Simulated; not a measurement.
```xyz
16

Si   -0.1908    0.2004   -1.6625
C    -0.3333    0.3329    2.6381
C    -0.8041   -1.3907   -0.9229
C     1.5265    0.6394   -1.1019
H    -0.2563    0.1453   -3.1460
H    -0.6748    0.9843    1.8340
Cl   -1.4723    1.7254   -1.0900
H    -0.1659    0.9233    3.5385
H    -1.0913   -0.4243    2.8387
H     0.5985   -0.1546    2.3497
H    -0.7959   -1.3386    0.1680
H    -1.8240   -1.6034   -1.2493
H    -0.1647   -2.2221   -1.2332
H     2.2342   -0.1361   -1.4085
H     1.8473    1.5872   -1.5385
H     1.5668    0.7316   -0.0143
```

The product side of a reaction path; geometry: PBE0-D4/def2-TZVP.

Level of theory: RKS PBE0-D4/def2-TZVPP.

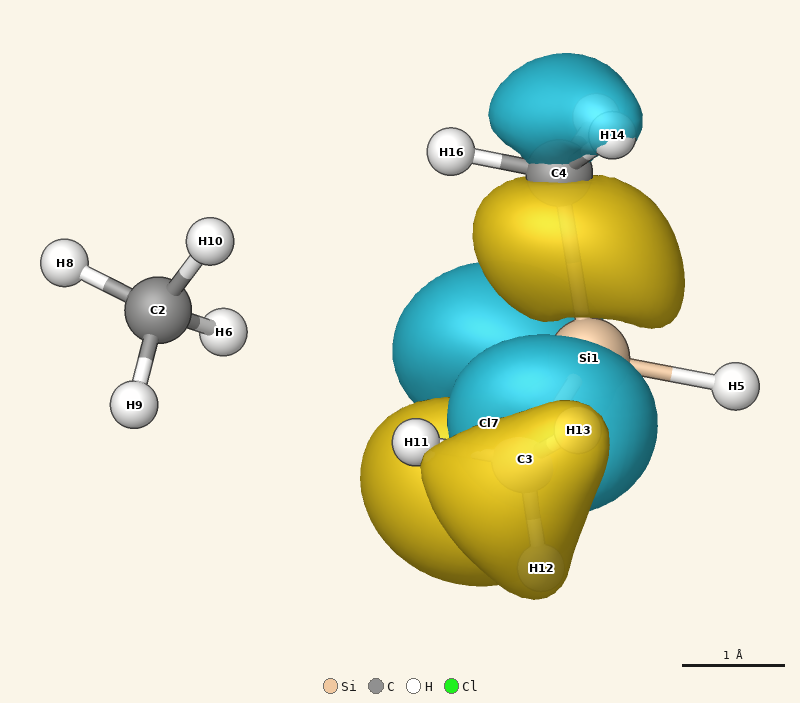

C₂H₇ClSi···CH₄. The HOMO at ±0.1 Å⁻³ᐟ² (yellow and cyan are the two phases), seen at a tilt.

Question: What is the character of this orbital?

Answer: By Hirshfeld shares it lies mainly on Cl7 (about 50 %), C3 (about 15 %), Si1 (about 15 %) and C4 (about 10 %). Its energy is −8.52 eV.

The PBE0-D4/def2-TZVPP run behind this (16 atoms in its input) needed 9.5 s on 8 threads of Intel Xeon at 2.5 GHz. The command was `dft run in.yaml --threads 8 --pin off --events-out ev --progress --plain --max-ram 19148MiB`. The host was shared with other jobs. The program was a development build.
